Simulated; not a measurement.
**What other settings do to the phonons of PtC (model cell, started as wurtzite)**

Which inputs matter for the phonons of PtC (model cell, started as wurtzite), and which break the run?

Method: DFT LDA, scalar-relativistic, plane waves, PAW.

The structure was built from a prototype and need not be the compound's stable phase.

## Step 1: Starting point

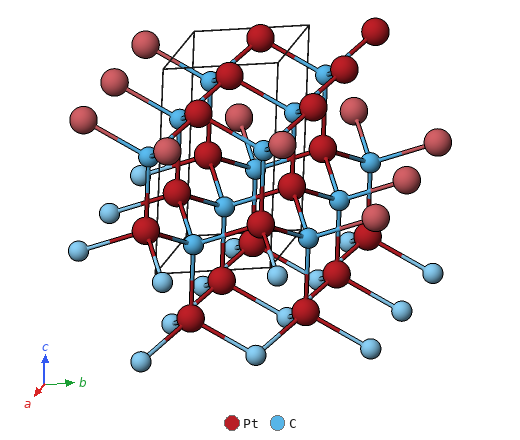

The cell as given, slightly off an axis (platinum red, carbon blue). 3×2×1 cells are drawn. Some periodic images of atoms are drawn too.

## Step 2: Modes at Γ

The cell comes from relaxations at this level that are not shown. The zone centre comes first: it holds the modes that light can see, as far as symmetry allows. No field response is asked, since the mesh shows no gap.

The input, input.yaml:

```yaml
crystal:
  lattice:
    - [3.1586945863, 0.0, 0.0]
    - [-1.5793472931, 2.7355097545, 0.0]
    - [0.0, 0.0, 5.7777226681]
  atoms:
    - { symbol: Pt, position: [0.3333333333, 0.6666666667, 0.0073871743] }
    - { symbol: Pt, position: [0.6666666667, 0.3333333333, 0.5073871743] }
    - { symbol: C, position: [0.3333333333, 0.6666666667, 0.3676128257] }
    - { symbol: C, position: [0.6666666667, 0.3333333333, 0.8676128257] }
kpoints:
  mp_grid: { grid: [15, 15, 8] }
hamiltonian:
  xc: lda
scf:
  occupations: { method: methfessel_paxton, width: 0.15 }
output:
  eigenvalues: true
phonons:
  method: dfpt
```

Command:

```
$ dft run input.yaml --threads 4 --pin off --max-ram 7168MiB --backend cpu --events-out ev --progress --plain --runs-dir out
```

Numbers of over 12 decimals in the logs are rounded to 6 here.

Log:

```text
Engine: dft, aarch64-unknown-linux-gnu
Pseudopotentials: kind: paw
Pseudopotential: Pt, paw, valence charge 18, recommended cutoff 420 eV (normal), Pt.paw
Pseudopotential: C, paw, valence charge 4, recommended cutoff 420 eV (normal), C.paw
Functional definition: SPW92
  exchange = slater_x
  correlation = pw_c
Crystal: 4 atoms, lattice volume = 49.923 Å³
Basis set: ecut = 420 eV, 931 PW (Γ), exchange–correlation on 48×48×80 points (8 copies of the dense FFT grid, shifted against one another)
Bands: 27, of which v1, the nominal top of the filled ones, is band 22 counted from 1 (21 counted from 0)
Symmetry: 12 space group operations
k-points: 488 of 1800 (irreducible under 2 space group operations, time reversal used)
Non-local potential: Pt, projectors of the file, l = 0: 3, l = 1: 2, l = 2: 2, l = 3: 1
Non-local potential: C, projectors of the file, l = 0: 2, l = 1: 2, l = 2: 1
PAW form: soft (Blöchl's): semilocal exchange-correlation on the pseudo side does not see the compensation charge
PAW frozen core: Pt, regenerated for the run's functional, and the local potential with it (the file was generated under x = pbe(κ = 0.804, μ = 0.219515), c = pbe(β = 0.066725))
PAW frozen core: C, regenerated for the run's functional, and the local potential with it (the file was generated under x = pbe(κ = 0.804, μ = 0.219515), c = pbe(β = 0.066725))
PAW one-centre angular grid: Pt, 590 points (default); XC on 64 Gauss nodes
PAW one-centre angular grid: C, 110 points (default); XC on 64 Gauss nodes
Initial density: superposition of atomic densities (neutral atoms: chi_scale 0, normalization atom), corrected by the library's trained network
Initial wavefunctions: pseudopotential atomic-orbital guess
Functional: x = slater, c = lda
SCF iter   1: F=—  HF=-24972.167773 eV  |F-HF|=—  |Δ(HF+E_count)|=         —  Δρ=1.06e-2  dr2=3.87e-2  ethr=1.77e-3  ⟨swp⟩=5.4  Hψ=50961  notcnv=0
preconditioner: auto → Kerker (q_TF=auto, 2.671 Å⁻¹)  [metal: Δε(μ)=0.006 eV  Ē_g=8.995 eV  σ=0.150 eV  W_gap=0.04  n_scr=22 (ndim 8)  ℏωp=27.8 eV  f_vac=0.001  D(μ)=1.82/eV (n_scr^D=22)]
SCF iter   2: F=—  HF=-24972.159033 eV  |F-HF|=—  |Δ(HF+E_count)|=   8.74e-3  S|Δr|=    0.00e0  Δρ=5.38e-3  dr2=9.87e-3  ethr=8.80e-5  ⟨swp⟩=1.7  Hψ=20960  notcnv=0
SCF iter   3: F=—  HF=-24972.155901 eV  |F-HF|=—  |Δ(HF+E_count)|=   3.13e-3  S|Δr|=    0.00e0  Δρ=9.13e-4  dr2=4.80e-4  ethr=2.24e-5  ⟨swp⟩=2.0  Hψ=18778  notcnv=0
SCF iter   4: F=—  HF=-24972.155794 eV  |F-HF|=—  |Δ(HF+E_count)|=   1.08e-4  S|Δr|=    0.00e0  Δρ=2.23e-4  dr2=2.52e-5  ethr=1.09e-6  ⟨swp⟩=2.1  Hψ=18579  notcnv=0
SCF iter   5: F=—  HF=-24972.155794 eV  |F-HF|=—  |Δ(HF+E_count)|=   5.56e-7  S|Δr|=    0.00e0  Δρ=5.16e-5  dr2=1.39e-6  ethr=5.73e-8  ⟨swp⟩=1.9  Hψ=18662  notcnv=0
SCF iter   6: F=—  HF=-24972.155794 eV  |F-HF|=—  |Δ(HF+E_count)|=   5.64e-8  S|Δr|=    0.00e0  Δρ=1.33e-5  dr2=8.32e-8  ethr=3.17e-9  ⟨swp⟩=2.4  Hψ=20448  notcnv=0
SCF iter   7: F=—  HF=-24972.155794 eV  |F-HF|=—  |Δ(HF+E_count)|=   4.49e-9  S|Δr|=    0.00e0  Δρ=3.15e-6  dr2=5.21e-9  ethr=1.89e-10  ⟨swp⟩=2.8  Hψ=22940  notcnv=0
SCF iter   8: F=—  HF=-24972.155794 eV  |F-HF|=—  |Δ(HF+E_count)|=  2.26e-10  S|Δr|=    0.00e0  Δρ=5.63e-7  dr2=1.37e-10  ethr=1.18e-11  ⟨swp⟩=2.1  Hψ=19592  notcnv=0
SCF iter   9: F=-24972.155794 eV  HF=-24972.155794 eV  |F-HF|=3.64e-12  |Δ(HF+E_count)|=  3.64e-12  S|Δr|=    0.00e0  Δρ=1.10e-7  dr2=4.48e-12  ethr=1.00e-12  ⟨swp⟩=6.9  Hψ=57911  notcnv=0
SCF 1 converged in 9 iterations: F = -24972.155794 eV  dr2 = 4.48e-12
  greatest PAW one-centre occupation: 1.000 electrons in one spin orbital (limit 2), on the Pt atom at site 0 (counted from 0), in its partial waves of l = 0
DFPT response loops at Γ: preconditioner auto → Kerker (q_TF=auto, 2.671 Å⁻¹) (partly filled bands, converged f_vac=0.000); β = 1.00, the filter's whole step (`scf.mixing.beta` (0.50) is not read by the response loops under this deck's `scf.mixing.preconditioner`; to damp them name `kerker` or `kerker_dos`, under which they read `scf.mixing.beta`, and type it under 1.00, their step now; both keys bind the ground state too); Broyden in place of MSR1
SCF converged after 9 iterations
Stability not checked: this state was not tested for a lower state beside it, because cold or Methfessel-Paxton smearing, or corrected tetrahedra, fill the levels in a way that the test cannot read (fill_not_monotonic; see scf.lower_state_search)
Free energy (F): -24972.155794 eV
Harris-Foulkes:  -24972.155794 eV  (|F-HF|=3.64e-12)
Internal energy: -24972.154306 eV  (E = F + TS)
E sigma→0 (E₀):  -24972.155422 eV
Entropy (-TS):   -0.001488 eV (-0.372 meV/atom)
Fermi energy:    17.025761 eV
--- Per-component energies (eV) ---
  E_band       = -471.353307
  E_kinetic    = 1448.595768
  E_local      = -4029.184256  (includes V_loc(G=0)·N_el)
  E_nonlocal   = 467.358694
  E_hartree    = 1484.453921
  E_xc         = -615.278345
  E_vxc        = -722.859930  (∫ρ·V_xc dr)
  E_paw        = -18537.296879  (= ΣΔE_a)
  E_vpaw       = -604.171836  (= ΣTr[D̂ρ^β])
  E_aug_tail   = 0.000408  (compensation charges beyond the density's cutoff)
  E_ewald      = -5191.857021
  E_core_change = 1.053404  (= ΣΔE_core)
  E_smearing   = -0.001488  (= −TS)
  E_closure    = -0.000000  (closes the sum)
  Σ components = -24972.155794   (vs F -24972.155794, Δ=0.00e0)
--- Band table (eV; the first three rows and the last of 488) ---
  k-point 0: bands = [... 18 lower, 13.5796, 13.5796, 14.2342, 19.7235, 19.7554, 19.7554, 21.6543, 22.0061, ... 1 higher]
  k-point 1: bands = [... 18 lower, 13.5548, 13.5548, 14.5522, 19.6574, 19.8203, 19.8203, 21.6557, 21.8956, ... 1 higher]
  k-point 2: bands = [... 18 lower, 13.4800, 13.4800, 15.3767, 19.3585, 20.0147, 20.0147, 21.5964, 21.5964, ... 1 higher]
  k-point 487: bands = [... 18 lower, 14.0907, 14.1910, 15.0190, 15.9573, 16.4042, 18.1023, 19.2983, 20.0300, ... 1 higher]
--- Phonons (Γ-DFPT): 4 representative perturbations + reference, on 488 of 1800 k-points (Σ response iterations 14) ---
  k mesh reduced under 2 symmetry operations, with k and −k counted as one. Each operation leaves every solved perturbation unchanged. A smaller set is not used because it would not reduce the number of displacements times k-points to solve
  ASR residual: 3.289e-5 → 0.000e0 eV/Å²; symmetrization residual: 2.202e-6 eV/Å²
  ASR residual per site (eV/Å²): 3.29e-5 3.29e-5 8.60e-6 8.60e-6
  Γ frequencies (cm⁻¹): 0.00 0.00 0.00 58.55 58.55 143.24 466.56 551.51 551.51 553.23 553.23 573.23
  non-analytic LO–TO correction: not included (Born effective charges unavailable; polar crystals: no LO–TO splitting at Γ)
```

Wall time 3.6 min (4 threads of Arm Neoverse N1, shared host); peak memory 1.9 GiB; 10 min of CPU time.

In the SCF lines HF is the Harris–Foulkes energy and dr2 the Hartree energy of the density residual, in eV; the loop may stop once dr2 is under the threshold and the program's other checks hold. Hψ counts applications of the Hamiltonian.

This step gave:

* volume per atom: 12.48 Å³
* gap on the k-mesh: 0 eV
* sum-rule residual before enforcement: 3.29e-5 eV/Å²
* point group: 6mm
* highest optical mode at the zone centre (no LO-TO term): 573.2 cm⁻¹
* lowest optical zone-centre mode: 58.55 cm⁻¹

Patterns of degenerate modes are one choice out of their space. Modes at Γ, with each element's share of the kinetic energy:

```tsv
mode	frequency (cm⁻¹)	symmetry	Pt %	C %
1	0.0	acoustic	94	6
2	0.0	acoustic	94	6
3	0.0	acoustic	94	6
4	58.5	E2	95	5
5	58.5	E2	95	5
6	143.2	B1	99	1
7	466.6	B1	1	99
8	551.5	E1	6	94
9	551.5	E1	6	94
10	553.2	E2	5	95
11	553.2	E2	5	95
12	573.2	A1	6	94
```

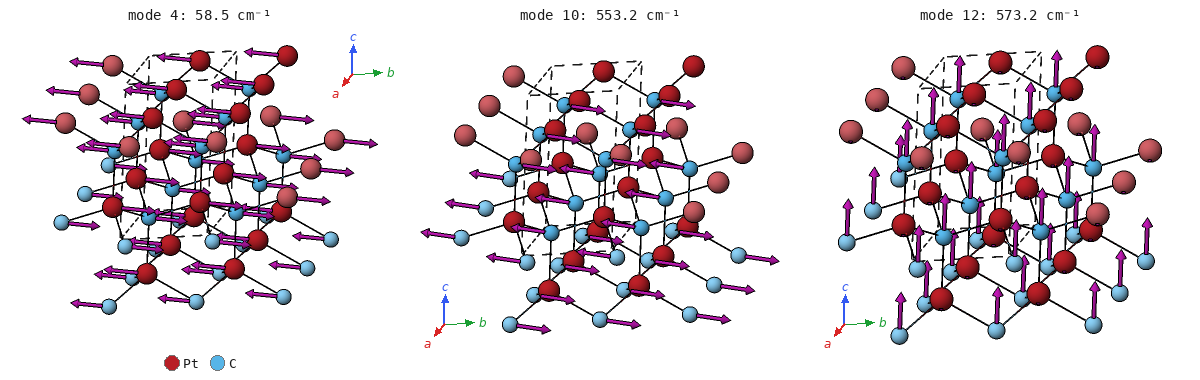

Displacement patterns of modes 4, 10 and 12 at Γ; arrows are exaggerated. 3×2×1 cells are drawn. Some periodic images of atoms are drawn too.

Before it was imposed, the acoustic sum rule was missed by 3.3e-5 eV/Å². Small misses are needed for a sound result but don't prove that mesh and cutoff are converged. The lowest optical mode is real, 58.5 cm⁻¹.

## Step 3: Response at finite wavevector

Stability and thermal properties need the whole zone. Linear response on a 2×2×2 q mesh gives force constants as far as a supercell of that size would.

input.yaml, the sections that differ from step 2:

```yaml
kpoints:
  mp_grid: { grid: [16, 16, 8] }
phonons:
  method: dfpt
  qmesh: [2, 2, 2]
  temperatures: { t_max: 1000, t_step: 50 }
  qpath:
    path:
      - [[0.0, 0.0, 0.0], [0.5, 0.0, 0.0], [0.33333333, 0.33333333, 0.0], [0.0, 0.0, 0.0], [0.0, 0.0, 0.5], [0.5, 0.0, 0.5], [0.33333333, 0.33333333, 0.5], [0.0, 0.0, 0.5]]
      - [[0.5, 0.0, 0.5], [0.5, 0.0, 0.0]]
      - [[0.33333333, 0.33333333, 0.5], [0.33333333, 0.33333333, 0.0]]
    npoints: 10
# crystal, hamiltonian, scf, output: as in step 2
```

Log:

```text
Warning: phonons: the dynamical matrix that this run interpolates holds no multipole term above the dipole-dipole one, and a site of this crystal is no centre of inversion, so its interpolated transverse optical and acoustic branches and sound speeds can stay off near Gamma, and the density of states and the thermodynamics with them. What a run solves at a wave vector of phonons.qpoints, Gamma apart, where the deck admits one, is free of this, and under fd what a larger phonons.supercell samples
[...]
Crystal: 4 atoms, lattice volume = 49.923 Å³
Basis set: ecut = 420 eV, 931 PW (Γ), exchange–correlation on 48×48×80 points (8 copies of the dense FFT grid, shifted against one another)
Bands: 27, of which v1, the nominal top of the filled ones, is band 22 counted from 1 (21 counted from 0)
Symmetry: 12 space group operations
k-points: 150 of 2048 (time reversal used)
[...]
SCF iter   1: F=—  HF=-24972.177842 eV  |F-HF|=—  |Δ(HF+E_count)|=         —  Δρ=1.08e-2  dr2=3.98e-2  ethr=1.77e-3  ⟨swp⟩=5.4  Hψ=15718  notcnv=0
[...]
SCF iter   9: F=-24972.165284 eV  HF=-24972.165284 eV  |F-HF|=3.64e-12  |Δ(HF+E_count)|=  3.27e-11  S|Δr|=    0.00e0  Δρ=1.15e-7  dr2=4.70e-12  ethr=1.00e-12  ⟨swp⟩=7.0  Hψ=17854  notcnv=0
SCF 1 converged in 9 iterations: F = -24972.165284 eV  dr2 = 4.70e-12
[...]
iter 1 solved again at ethr=9.49e-8 eV; its pass at ethr=3.10e-3 eV (dr2=4.18e-5 eV) is discarded
SCF iter   1: F=—  HF=-24972.165284 eV  |F-HF|=—  |Δ(HF+E_count)|=         —  Δρ=5.69e-7  dr2=7.93e-11  ethr=9.49e-8  ⟨swp⟩=3.0  Hψ=25564  notcnv=0
eigensolver tolerance schedule: the retry pair's looser diagonalisation over-reported the residual by 526161.40 of it (diagonalisation noise at an unbounded share of the residual, at the tolerance the schedule requests for it); recorded, not acted on — ethr = c·dr2/N_el stays at c = 1.0e-1
[...]
SCF iter   2: F=—  HF=-24972.165284 eV  |F-HF|=—  |Δ(HF+E_count)|=   2.46e-7  S|Δr|=    0.00e0  Δρ=2.37e-7  dr2=1.22e-11  ethr=1.00e-12  ⟨swp⟩=3.7  Hψ=11202  notcnv=0
SCF iter   3: F=-24972.165284 eV  HF=-24972.165284 eV  |F-HF|=2.55e-11  |Δ(HF+E_count)|=  2.18e-11  S|Δr|=    0.00e0  Δρ=1.58e-7  dr2=5.70e-12  ethr=1.00e-12  ⟨swp⟩=2.8  Hψ=9034  notcnv=0
SCF 2 converged in 3 iterations: F = -24972.165284 eV  dr2 = 5.70e-12
phonons: the bands overlap, so this run is a metal and interpolates without the dipole-dipole term. If the crystal is really an insulator or semiconductor, its LO-TO splitting is missing
NSCF: frozen V_eff on 150 k-points
WARN: eigensolver did not converge (k=148): 1 band(s) unlocked after 20 sweeps at ethr=1.77e-12 eV (storage-precision floor; scheduled 1.00e-12 eV) (lowest unlocked band 26, counted from 0; max residual 4.95e-5 eV among the unlocked bands, 4.95e-5 eV over every band; other slots of this pass that fall short are told together in one closing line; warning suppressed until the next SCF loop or pass starts)
WARN: eigensolver did not converge in 2 slots of this pass, the one above among them; of largest residual over every band (k=148): 1 band(s) unlocked (lowest unlocked band 26, counted from 0; max residual 4.95e-5 eV among the unlocked bands, 4.95e-5 eV over every band); of lowest unlocked band (k=148): band 26
[...]
DFPT response loops at q = (0, 0, 0) (fractional): preconditioner auto → Kerker (q_TF=auto, 2.671 Å⁻¹) (partly filled bands, converged f_vac=0.000); β = 1.00, the filter's whole step (`scf.mixing.beta` (0.50) is not read by the response loops under this deck's `scf.mixing.preconditioner`; to damp them name `kerker` or `kerker_dos`, under which they read `scf.mixing.beta`, and type it under 1.00, their step now; both keys bind the ground state too); Broyden in place of MSR1
[...]
SCF converged after 9 iterations
[...]
Free energy (F): -24972.165284 eV
[...]
Internal energy: -24972.167018 eV  (E = F + TS)
E sigma→0 (E₀):  -24972.165717 eV
Entropy (-TS):   0.001735 eV (0.434 meV/atom)
Fermi energy:    16.966893 eV
[...]
--- Band table (eV; the first three rows and the last of 150) ---
  k-point 0: bands = [... 18 lower, 13.5775, 13.5775, 14.2275, 19.7256, 19.7549, 19.7549, 21.6492, 22.0060, ... 1 higher]
  k-point 1: bands = [... 18 lower, 13.5528, 13.5528, 14.5459, 19.6591, 19.8199, 19.8199, 21.6508, 21.8955, ... 1 higher]
  k-point 2: bands = [... 18 lower, 13.4781, 13.4781, 15.3710, 19.3589, 20.0143, 20.0143, 21.5962, 21.5962, ... 1 higher]
  k-point 149: bands = [... 18 lower, 14.0121, 14.0121, 15.5342, 15.5342, 16.7038, 16.7038, 18.6393, 18.6393, ... 1 higher]
--- Phonons (Γ-DFPT): 4 representative perturbations + reference (Σ response iterations 14) ---
  ASR residual: 4.334e-5 → 0.000e0 eV/Å²; symmetrization residual: 5.705e-7 eV/Å²
  ASR residual per site (eV/Å²): 4.33e-5 4.33e-5 1.13e-5 1.13e-5
[...]
--- Phonons (arbitrary-q DFPT): 4 irreducible q on the 2×2×2 mesh ---
  q = [0.0000, 0.0000, 0.0000] (star 1, of the zone-centre solve; hermiticity 7.49e-8, symmetrization 5.99e-11): -0.00 -0.00 0.00 58.61 58.61 146.69 460.27 563.06 563.06 563.44 567.95 567.95
  q = [0.0000, 0.0000, -0.5000] (star 1, 4 solved perturbations in 1534 linear systems a pass and spin channel, the states on 554 of 2048 k-point pairs; hermiticity 5.26e-5, symmetrization 1.48e-5): 40.55 40.55 40.55 40.55 121.22 121.22 575.23 575.23 575.23 575.23 599.13 599.13
  q = [0.0000, -0.5000, 0.0000] (star 3, 6 solved perturbations on 554 of 2048 k-point pairs; hermiticity 2.72e-7, symmetrization 3.75e-10): -76.02 -40.47 65.20 74.29 119.24 149.76 443.08 516.76 539.66 547.35 621.01 644.97
[...]
sum rule: each row above includes the acoustic sum rule's correction from the zone centre's row sums; it moved no ω² by more than (0.51 cm⁻¹)²
  mesh force constants: q→R imaginary residual 8.29e-18; ASR residual 4.334e-5 → 0.000e0 eV/Å²; symmetrization residual 1.421e-14 eV/Å²
  interpolated dispersion: 93 rows × 12 modes
  density of states and harmonic sums: on the 22×22×12 q-mesh, interpolated from the force constants of a 2×2×2 supercell (no non-analytic term)
  largest difference from the sums on the solved wave vectors: F 6.91e-2 eV, S 9.26e-5 and C_V 2.35e-5 eV/K
  zero-point energy: 0.235913 eV/cell   skipped modes (ω ≤ 0): 306, of them read as no rigid motion or as one in doubt: 303 (8.523e-1 modes/cell left out, lowest -81.93 cm⁻¹)   left out of the sums: 7.11e-2 of the cell's modes: C_V's classical limit lies that fraction below 3 k_B per atom; for a crystal, a wire or a layer, F and S can be off by more, and a phonons.interpolated_qmesh denser along its periods is the remedy for the sampling
```

Elapsed: 13 min, on 4 threads; peak memory 1.9 GiB; 42 min of CPU time.

Numbers from this step:

| Property | Result |
| --- | --- |
| sum-rule residual before enforcement | 4.33e-5 eV/Å² |
| lowest frequency on the path | -82.05 cm⁻¹ |
| highest frequency on the path or at a solved wavevector | 645 cm⁻¹ |
| highest optical mode at the zone centre (no LO-TO term) | 568.0 cm⁻¹ |
| lowest optical zone-centre mode | 58.61 cm⁻¹ |
| lowest mode on the q mesh (acoustic modes at Γ apart) | -76.02 cm⁻¹ |

Frequencies (cm⁻¹) solved at each irreducible wavevector; negative means imaginary. Frequencies by wavevector, by row:

```tsv
q in reciprocal lattice units	star	mode 1	mode 2	mode 3	mode 4	mode 10	mode 11	mode 12
0 0 0	1	0	0	0	58.6	563.4	568	568
0 0 -0.5	1	40.5	40.5	40.5	40.5	575.2	599.1	599.1
0 -0.5 0	3	-76	-40.5	65.2	74.3	547.4	621	645
0 -0.5 -0.5	3	50.7	50.7	71.5	71.5	555.5	629.2	629.2
```

Symmetry leaves 4 wavevectors to solve. The lowest mode among them, the acoustic zeros apart, lies at q = (0, -0.5, 0) and is imaginary, 76.0i cm⁻¹, so the energy falls along it. Between them the interpolated path dips to 82i cm⁻¹.

## Step 4: Test: a path without a q mesh

The change under test: a path without a q mesh. Against the base run the input also has a 15×15×8 k mesh and a cap on SCF iterations.

input.yaml, the sections that differ from step 3:

```yaml
kpoints:
  mp_grid: { grid: [15, 15, 8] }
scf:
  occupations: { method: methfessel_paxton, width: 0.15 }
  max_iter: 70
phonons:
  method: dfpt
  qpath: { path: [[0, 0, 0], [0.5, 0, 0]], npoints: 10 }
# crystal, hamiltonian, output: as in step 3
```

Log:

```text
Error: invalid value for `phonons.qpath`: set with method: dfpt but no qmesh — the dispersion is interpolated from the force constants that qmesh's solves give; without qmesh the run has at most the zone centre's force constants, and it interpolates nothing from them; set qmesh ([4, 4, 4], say), the mesh of wave vectors that is solved, alongside qpath
```

It took 0.03 s on 4 threads; peak memory 0.031 GiB.

The program refused the input before any cycle.

The program's message: “Error: invalid value for `phonons.qpath`: set with method: dfpt but no qmesh — the dispersion is interpolated from the force constants that qmesh's solves give; without qmesh the run has at most the z …”

The fault put into the input: a path without a q mesh.

(Part 1 of 2 ends here.)

[Logs are printed without paths, hosts, clocks, repeated set-up lines and the standing remarks that a program may print on its own settings, such as how far it seeks lower states.]

[Hosts, paths, dates, database ids (printed as entryN), source tags and the programs' standing remarks are cut or masked in the printed files.]
